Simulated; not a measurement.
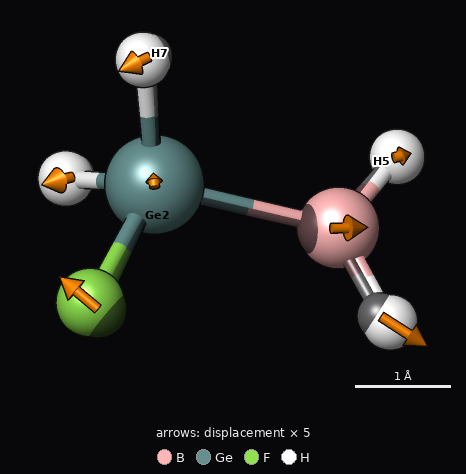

This is a relaxation of BGeH₄F. The starting structure is drawn faded, the final one solid; orange arrows show the displacements, magnified 5 times. The two geometries are superimposed by the best rigid fit.

Style: ball-and-stick. Shown at a tilt.

The run prepares the start of a later molecular dynamics calculation, from a guessed geometry.

All numbers below come from RKS PBE0/def2-SVP.

Input
```yaml
crystal:
  periodic: [false, false, false]
  atoms:
    - { symbol: B, position_ang: [-0.9191, 0.195, -0.6957] }
    - { symbol: Ge, position_ang: [0.6336, -0.127, 0.4594] }
    - { symbol: F, position_ang: [0.6722, -1.8347, 0.8301] }
    - { symbol: H, position_ang: [-1.6084, -0.6356, -1.0247] }
    - { symbol: H, position_ang: [-1.1892, 1.332, -1.0946] }
    - { symbol: H, position_ang: [0.5179, 0.7114, 1.7691] }
    - { symbol: H, position_ang: [1.9542, 0.2909, -0.2894] }
basis:
  gaussian: { orbitals: def2-SVP }
hamiltonian:
  xc: pbe0
relax:
  f_tol: 0.02
  max_steps: 40
scf:
  lower_state_search: "off"
output:
  orbitals: {}
```

Command:
```bash
dft run input.yaml --threads 1 --pin off --max-ram 2048MiB --backend cpu --events-out ev --progress --plain --runs-dir out
```

### What did the optimiser do to the structure, and how much energy did it gain?

The atom that moves furthest after the best rigid fit is H4 (0.12 Å). By element the largest moves are H 0.12 Å, F 0.11 Å, B 0.09 Å, Ge 0.04 Å. Some distances before and after: B1–Ge2 1.962 → 2.052 Å, B1–H4 1.128 → 1.205 Å, Ge2–H7 1.575 → 1.543 Å, B1–H5 1.235 → 1.208 Å. Among the angles between lasting bonds that change: F3–Ge2–H6 110.4° → 105.3°, B1–Ge2–H6 110.3° → 113.1°, B1–Ge2–F3 107.6° → 110.3°. The energy falls by 0.206 eV in 4 accepted moves (5 points after the start). The largest force component goes from 2.4 to 0.002 eV/Å. The line search rejected the trial step at point 3 of the run, counted from 0.

Cost: the PBE0/def2-SVP relaxation behind this (7 atoms in its input) took 14 s of wall time on one thread of Arm Neoverse V1, with a peak memory of 0.14 GiB. The host was shared with other jobs. The program was a development build.
